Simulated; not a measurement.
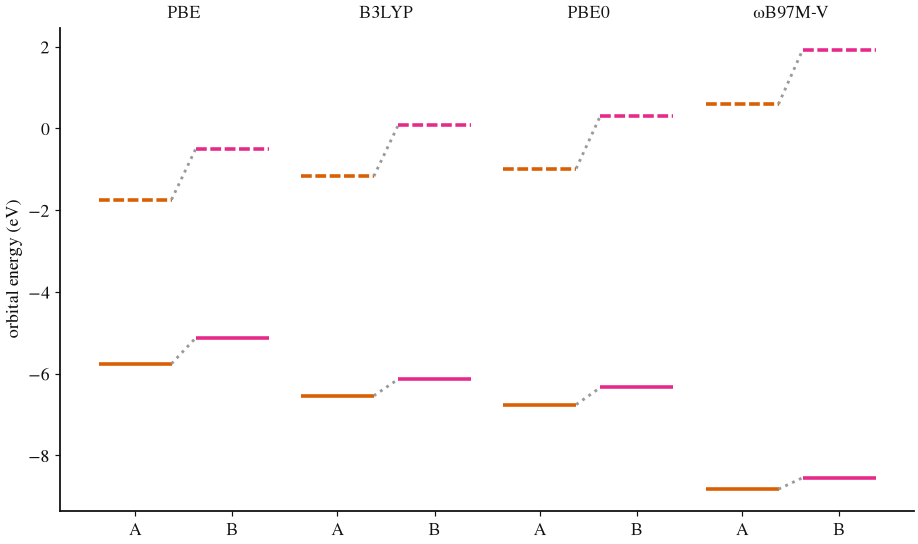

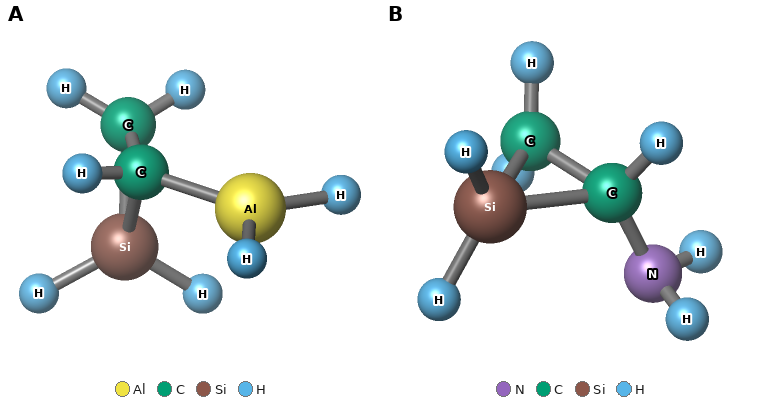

One change: A, C₂H₇AlSi (SMILES [AlH2][C@H]1C[SiH2]1), becomes B, C₂H₇NSi (SMILES N[C@H]1C[SiH2]1). AlH₂ on C is replaced by NH₂. HOMO (solid) and LUMO (dashed) computed in def2-TZVPP at PBE0-D4/def2-TZVP geometries, both minima by their frequencies, gas phase. Empty levels above zero depend strongly on the basis.

**What does the change do to HOMO and LUMO?**

PBE: the HOMO rises by 0.63 eV, the LUMO rises by 1.25 eV, and the separation goes from 4.01 to 4.63 eV. B3LYP: the HOMO rises by 0.40 eV, the LUMO rises by 1.25 eV, and the separation goes from 5.37 to 6.21 eV. PBE0: the HOMO rises by 0.42 eV, the LUMO rises by 1.30 eV, and the separation goes from 5.77 to 6.65 eV. ωB97M-V: the HOMO rises by 0.28 eV, the LUMO rises by 1.34 eV, and the separation goes from 9.42 to 10.47 eV.

**Do the functionals agree on the effect?**

They agree on the direction for both levels; the HOMO shift lies between 0.28 and 0.63 eV and the LUMO shift between 1.25 and 1.34 eV, while the separations themselves differ by up to 5.8 eV between functionals.
